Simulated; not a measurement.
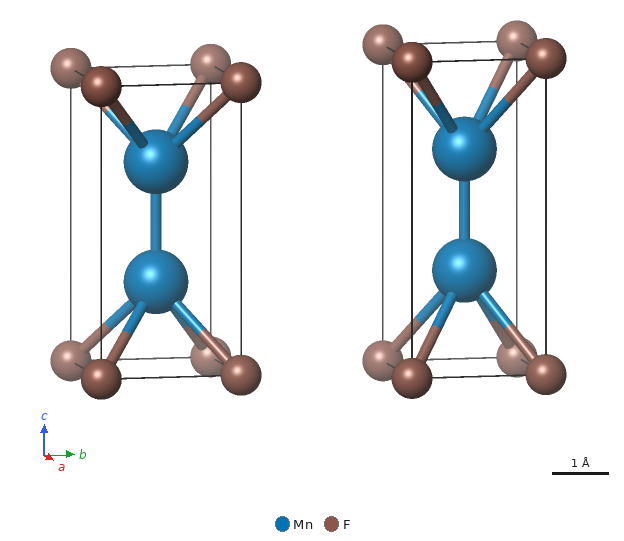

Two geometries of crystalline Mn2F (a generated structure, set up in P4/mmm) (coarse preliminary run), drawn at one scale. One is the start of a relaxation, the other its converged end. A ball-and-stick model of the cell of the calculation, seen slightly off an axis.

Computed with an electronic-structure code, DFT PBE, scalar-relativistic, plane waves, PAW. (plane-wave cutoff 420 eV; k-point mesh 6 × 6 × 4; occupations gaussian; smearing width 0.1 eV; collinear spin; cell and atoms relaxed; force threshold 0.04 eV/Å; at most 70 steps)

Q: Which geometry has the lower energy?

A: The right one is the relaxed one. After 4 accepted moves (6 points after the start) the energy has fallen by 0.183 eV per cell of the calculation. Largest force component: 0.095 eV/Å at the start, 0.018 eV/Å at the end. Pressure: 5.21 GPa at the start and 0.10 GPa at the end. At 2 points the geometry stayed and the basis and grid were re-selected for the new cell (energy shift of 5.8 meV per cell of the calculation at most each time). The largest moves relative to the cell, 0.075 Å, are those of Mn atoms. F stays in place. The drawn cell changes as follows: a = b 2.571 → 2.465 Å (−4.1 %), c 5.305 → 5.732 Å (+8.1 %); the volume changes by −0.7 %. Some distances before and after: Mn–Mn 2.571 → 2.465 Å, F–Mn 2.399 → 2.482 Å, Mn–Mn 2.175 → 2.200 Å. The space group stays P4/mmm (No. 123).

Limits of the set-up: the k-point mesh may be coarse for a cell with partly filled bands.

The PBE cell relaxation behind this (3 atoms in its input) needed 31 s of wall time on one thread of Arm Neoverse V1, with a peak memory of 0.32 GiB. Launch command: `dft run input.yaml --threads 1 --pin off --max-ram 2048MiB --backend cpu --events-out ev --progress --plain --runs-dir out`. The host was shared with other jobs. The program was a development build.
